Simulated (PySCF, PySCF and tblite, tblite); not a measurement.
# 4-fluoro-2-methylphenol (C₇H₇FO): a path driven as rotation about a bond, and NMR exchange, part 2 of 2

PySCF and tblite. Atoms count from 0.

## Step 9: The path in numbers

Job settings and geometry (Å):

```
{"job": {"smiles": "Cc1cc(F)ccc1O", "charge": 0, "mult": 1, "motion": "rotation", "what": "aryl ether", "atoms": [7, 8], "drives": [{"terms": [["t", [6, 7, 8, 15], 0.5], ["t", [1, 7, 8, 15], 0.5]], "by": 180, "n": 12}], "study": "path", "level": {"kind": "nmr", "xc": "PBE0", "basis": "pcSseg-1"}, "fields": [250, 400, 700], "first": 0, "seed": 835, "kind": "path"}, "charge": 0, "multiplicity": 1}
C      2.189983    -0.294729     0.115746
C      0.696269    -0.244287     0.074501
C     -0.082989    -1.357271     0.336087
C     -1.462703    -1.263644     0.285226
F     -2.203110    -2.365741     0.545328
C     -2.101726    -0.080486    -0.022857
C     -1.327167     1.036612    -0.285337
C      0.057722     0.963315    -0.238747
O      0.842719     2.047332    -0.491947
H      2.539466    -1.290597     0.371448
H      2.598101    -0.007338    -0.851926
H      2.565801     0.417983     0.848046
H      0.375860    -2.302486     0.580823
H     -3.178137    -0.035761    -0.056132
H     -1.805826     1.975535    -0.529325
H      0.288139     2.810506    -0.692345
```

The program printed:

```text
stationary points (kcal/mol above the start)
  n  kind          group   xTB      DFT    lowest mode
  0  minimum      Cs       0.00     0.00      64.9
  1  saddle       C1       5.41     3.29    -403.6
  2  minimum      Cs       0.36     0.48     128.0

GFN2-xTB energies: T/K, barrier G, reaction G (kcal/mol), k forward, k back (1/s)
 150.00     4.69     0.55    9.3e+05   5.83e+06
 200.00     4.70     0.57   6.09e+07   2.57e+08
 250.00     4.73     0.59    7.7e+08   2.53e+09
 298.15     4.76     0.60   4.02e+09   1.11e+10
 350.00     4.81     0.61   1.45e+10   3.47e+10
 400.00     4.87     0.61   3.65e+10   7.86e+10
 500.00     5.01     0.60   1.34e+11   2.46e+11

PBE0/pcSseg-1 + D3(BJ) energies: T/K, barrier G, reaction G (kcal/mol), k forward, k back (1/s)
 150.00     2.56     0.66   1.16e+09   1.07e+10
 200.00     2.58     0.69   1.27e+10    7.2e+10
 250.00     2.60     0.71   5.53e+10   2.29e+11
 298.15     2.64     0.72   1.45e+11   4.87e+11
 350.00     2.69     0.72   3.06e+11   8.68e+11
 400.00     2.74     0.73   5.28e+11   1.32e+12
 500.00     2.89     0.72   1.14e+12   2.35e+12
```

Barriers by level (kcal/mol; entropies in cal/(mol K)). Zero-point and thermal terms come from xTB in every row. ΔG‡ leaves symmetry out; the rate counts equivalent paths (a factor of 2); effective ΔG‡, where given, is the barrier that would give that rate by Eyring's equation alone:

| level | ΔE‡ | with zero-point | ΔH‡ | ΔS‡ | ΔG‡ (298 K) | ΔE of reaction | k at 298 K (1/s) | effective ΔG‡ |
| --- | --- | --- | --- | --- | --- | --- | --- | --- |
| GFN2-xTB | 5.41 | 4.68 | 4.50 | -0.9 | 4.76 | 0.36 | 4e+09 | 4.35 |
| PBE0/pcSseg-1 + D3(BJ) | 3.29 | 2.55 | 2.37 | -0.9 | 2.64 | 0.48 | 1.4e+11 | 2.23 |

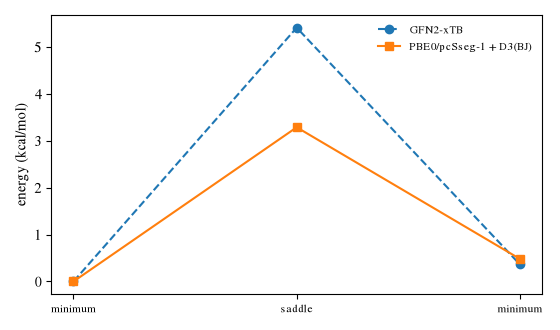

The xTB stationary points, at both levels.

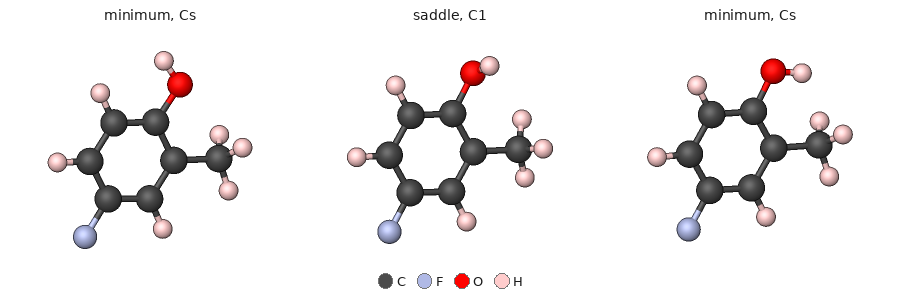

The stationary points in order.

Sites that the driver pairs across this motion, and where their lines would merge (no couplings; faster rotations or exchange between molecules can average them sooner):

| nucleus | sites: shielding (ppm) | proton frequency (MHz) | spread (Hz) | coalescence (K) | lines at 298 K |
| --- | --- | --- | --- | --- | --- |
| ¹³C | C1: 55.5; C1 (end): 61.8 | 700 | 1111 | not given | – |
| ¹³C | C6: 69.5; C6 (end): 66.3 | 700 | 555 | not given | – |
| ¹³C | C0: 167.0; C0 (end): 169.4 | 700 | 423 | not given | – |
| ¹³C | C5: 68.5; C5 (end): 66.2 | 700 | 405 | not given | – |
| ¹H | H14: 25.12; H14 (end): 24.59 | 700 | 370 | not given | – |
| ¹⁷O | O8: 216.5; O8 (end): 220.0 | 700 | 332 | not given | – |
| ¹⁹F | F4: 300.6; F4 (end): 301.0 | 700 | 318 | not given | – |
| ¹³C | C2: 63.6; C2 (end): 64.5 | 700 | 144 | not given | – |

A dash: the driver gave no coalescence for this row (it judged the minor form too scarce).

Rows that set an atom against itself at the end compare its shielding in the two forms.

Lines of quadrupolar nuclei are broad, so their coalescence could hardly be seen.

## Step 10: Shieldings, start: PBE0/pcSseg-1

Job settings and geometry (Å):

```
{"job": {"kind": "nmr", "xc": "PBE0", "basis": "pcSseg-1", "scf": {"max_cycle": 5}, "pop": false}, "charge": 0, "multiplicity": 1}
C      2.189983    -0.294729     0.115746
C      0.696269    -0.244287     0.074501
C     -0.082989    -1.357271     0.336087
C     -1.462703    -1.263644     0.285226
F     -2.203110    -2.365741     0.545328
C     -2.101726    -0.080486    -0.022857
C     -1.327167     1.036612    -0.285337
C      0.057722     0.963315    -0.238747
O      0.842719     2.047332    -0.491947
H      2.539466    -1.290597     0.371448
H      2.598101    -0.007338    -0.851926
H      2.565801     0.417983     0.848046
H      0.375860    -2.302486     0.580823
H     -3.178137    -0.035761    -0.056132
H     -1.805826     1.975535    -0.529325
H      0.288139     2.810506    -0.692345
```

The program printed:

```text
final grid: 138872 points
cycle   1  E = -445.3872523436  dE =  1.641e+00  |g| = 7.088e-01  |ddm| = 3.962e+00
cycle   2  E = -445.3283490675  dE =  5.890e-02  |g| = 9.386e-01  |ddm| = 1.615e+00
cycle   3  E = -445.4774489457  dE = -1.491e-01  |g| = 1.246e-01  |ddm| = 1.018e+00
cycle   4  E = -445.4806541895  dE = -3.205e-03  |g| = 4.201e-02  |ddm| = 1.580e-01
cycle   5  E = -445.4810295302  dE = -3.753e-04  |g| = 1.655e-02  |ddm| = 5.294e-02
SCF not converged, last energy = -445.4810295302
```

Run time: 7.6 s. Hardware: 1 thread of Intel Xeon Platinum 8488C, shared host; peak memory 0.71 GiB.

Why it failed: The cap of 5 cycles ended the SCF at a gradient of 1.7e-02. Cure: raise the cap. Numbers from the part that failed are no properties of the molecule.

## Step 11: Single-point energy, saddle of leg 1: PBE0/pcSseg-1

Job settings and geometry (Å):

```
{"job": {"kind": "sp", "xc": "PBE0", "basis": "pcSseg-1", "scf": {"max_cycle": 5}, "pop": false}, "charge": 0, "multiplicity": 1}
C      2.156767    -0.234998     0.079708
C      0.660706    -0.209054     0.032080
C     -0.090602    -1.311749     0.410070
C     -1.470442    -1.252954     0.363337
F     -2.181956    -2.338550     0.738949
C     -2.141805    -0.120707    -0.055983
C     -1.396216     0.981113    -0.432953
C     -0.009192     0.943858    -0.389089
O      0.716026     2.038433    -0.822471
H      2.527304    -1.255466     0.043743
H      2.565373     0.328846    -0.755757
H      2.511059     0.226225     1.002677
H      0.392298    -2.218797     0.739457
H     -3.219296    -0.108712    -0.085885
H     -1.884363     1.881806    -0.772668
H      0.864339     2.650707    -0.095214
```

The program printed:

```text
final grid: 138872 points
cycle   1  E = -445.3790240614  dE =  1.618e+00  |g| = 7.228e-01  |ddm| = 3.962e+00
cycle   2  E = -445.3228968778  dE =  5.613e-02  |g| = 9.433e-01  |ddm| = 1.475e+00
cycle   3  E = -445.4733715109  dE = -1.505e-01  |g| = 1.030e-01  |ddm| = 9.330e-01
cycle   4  E = -445.4754662064  dE = -2.095e-03  |g| = 3.741e-02  |ddm| = 1.354e-01
cycle   5  E = -445.4757711552  dE = -3.049e-04  |g| = 1.434e-02  |ddm| = 4.672e-02
SCF not converged, last energy = -445.4757711552
```

Wall time 9.9 s (1 thread of Intel Xeon Platinum 8488C, shared host); peak memory 0.72 GiB.

Diagnosis: The cap of 5 cycles ended the SCF at a gradient of 1.4e-02. Cure: raise the cap. Numbers from the part that failed are no properties of the molecule.

## Step 12: Shieldings, end: PBE0/pcSseg-1

Job settings and geometry (Å):

```
{"job": {"kind": "nmr", "xc": "PBE0", "basis": "pcSseg-1", "scf": {"max_cycle": 5}, "pop": false}, "charge": 0, "multiplicity": 1}
C      2.117539    -0.127240     0.134902
C      0.616065    -0.136508     0.066740
C     -0.099333    -1.289564     0.350793
C     -1.479315    -1.280789     0.284081
F     -2.153466    -2.419239     0.566717
C     -2.184638    -0.144168    -0.061678
C     -1.478288     1.007977    -0.345654
C     -0.088951     1.020563    -0.284550
O      0.541335     2.190299    -0.577287
H      2.485029    -1.108416     0.420873
H      2.552700     0.125713    -0.833616
H      2.471726     0.593333     0.874304
H      0.412329    -2.199319     0.624083
H     -3.261224    -0.166773    -0.106283
H     -1.986921     1.917997    -0.619605
H      1.495966     2.074047    -0.504088
```

The program printed:

```text
final grid: 138872 points
cycle   1  E = -445.3870577547  dE =  1.640e+00  |g| = 7.073e-01  |ddm| = 3.980e+00
cycle   2  E = -445.3269573725  dE =  6.010e-02  |g| = 9.416e-01  |ddm| = 1.514e+00
cycle   3  E = -445.4765217055  dE = -1.496e-01  |g| = 1.252e-01  |ddm| = 9.556e-01
cycle   4  E = -445.4797909730  dE = -3.269e-03  |g| = 4.173e-02  |ddm| = 1.687e-01
cycle   5  E = -445.4801682850  dE = -3.773e-04  |g| = 1.567e-02  |ddm| = 5.505e-02
SCF not converged, last energy = -445.4801682850
```

It took 11 s on 1 thread of Intel Xeon Platinum 8488C, shared host; peak memory 0.72 GiB.

Why it failed: The cap of 5 cycles ended the SCF at a gradient of 1.6e-02. Cure: raise the cap. Numbers from the part that failed are no properties of the molecule.

## Step 13: Second level: PBE0/pcSseg-1 + D3(BJ)

Job settings and geometry (Å):

```
{"job": {"smiles": "Cc1cc(F)ccc1O", "charge": 0, "mult": 1, "motion": "rotation", "what": "aryl ether", "atoms": [7, 8], "drives": [{"terms": [["t", [6, 7, 8, 15], 0.5], ["t", [1, 7, 8, 15], 0.5]], "by": 180, "n": 12}], "study": "path", "level": {"kind": "nmr", "xc": "PBE0", "basis": "pcSseg-1", "bad": "too few SCF cycles", "scf": {"max_cycle": 5}}, "fields": [250, 400, 700], "first": 0, "seed": 835, "kind": "pathvar"}, "charge": 0, "multiplicity": 1}
C      2.189983    -0.294729     0.115746
C      0.696269    -0.244287     0.074501
C     -0.082989    -1.357271     0.336087
C     -1.462703    -1.263644     0.285226
F     -2.203110    -2.365741     0.545328
C     -2.101726    -0.080486    -0.022857
C     -1.327167     1.036612    -0.285337
C      0.057722     0.963315    -0.238747
O      0.842719     2.047332    -0.491947
H      2.539466    -1.290597     0.371448
H      2.598101    -0.007338    -0.851926
H      2.565801     0.417983     0.848046
H      0.375860    -2.302486     0.580823
H     -3.178137    -0.035761    -0.056132
H     -1.805826     1.975535    -0.529325
H      0.288139     2.810506    -0.692345
```

The program printed:

```text
stationary points (kcal/mol above the start)
  n  kind          group   xTB      DFT    lowest mode
  0  minimum      Cs       0.00     0.00      64.9
  1  saddle       C1       5.41     3.27    -403.6
  2  minimum      Cs       0.36     0.48     128.0

GFN2-xTB energies: T/K, barrier G, reaction G (kcal/mol), k forward, k back (1/s)
 150.00     4.69     0.55    9.3e+05   5.83e+06
 200.00     4.70     0.57   6.09e+07   2.57e+08
 250.00     4.73     0.59    7.7e+08   2.53e+09
 298.15     4.76     0.60   4.02e+09   1.11e+10
 350.00     4.81     0.61   1.45e+10   3.47e+10
 400.00     4.87     0.61   3.65e+10   7.86e+10
 500.00     5.01     0.60   1.34e+11   2.46e+11

PBE0/pcSseg-1 + D3(BJ) energies: T/K, barrier G, reaction G (kcal/mol), k forward, k back (1/s)
 150.00     2.55     0.66    1.2e+09    1.1e+10
 200.00     2.56     0.68   1.31e+10   7.35e+10
 250.00     2.59     0.70   5.67e+10   2.33e+11
 298.15     2.63     0.71   1.48e+11   4.93e+11
 350.00     2.67     0.72   3.12e+11   8.78e+11
 400.00     2.73     0.72   5.36e+11   1.33e+12
 500.00     2.88     0.71   1.15e+12   2.36e+12
```

This level is unsound on purpose: too few SCF cycles. Its values are not to be used.

The study is incomplete (a stage failed or time ran out), so no barrier is given.

## Step 14: What came out

What follows sums up all 2 parts.

| quantity | value |
| --- | --- |
| barrier (PBE0/pcSseg-1 + D3(BJ)) | ΔE‡ 3.3, ΔG‡(298 K) 2.6 kcal/mol |
| barrier (GFN2-xTB) | ΔE‡ 5.4 kcal/mol |
| rate at 298 K | 1.4e+11 s⁻¹ |
| end of the path | 0.5 kcal/mol from the start |
| stages that failed or stayed incomplete | 4 |

What this shows: DFT puts the top 3.3 kcal/mol above the start (xTB: 5.4); the rate from the DFT barrier is 1.4e+11 s⁻¹ at 298 K. An error of 1.4 kcal/mol changes that rate tenfold.
